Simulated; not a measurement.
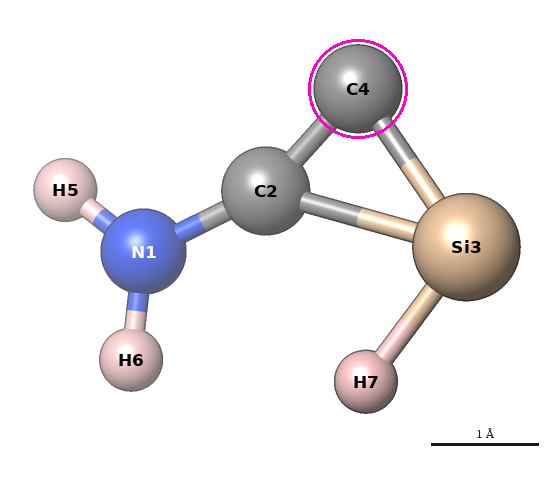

Orthographic view. Depth is shown by fading: the farther an atom, the more it takes the colour of the background. The geometry was computed by an optimisation with PBE-D4/def2-SVP. No frequency run is at hand to confirm it as a minimum.

Name the neighbours of the circled atom.

The circled atom is C4; it is bonded to C2, Si3.

Which two atoms are farthest apart in space?

Si3 and H5, 4.11 Å.

What is the shortest path along bonds from the circled atom to H5?

C4–C2–N1–H5, 3 bonds; through space the two are 3.08 Å apart.

Time and hardware: the run behind this (7 atoms in its input) took 20 s of wall time on 2 threads of Arm Neoverse V2. The host was shared, and the program was a development build.
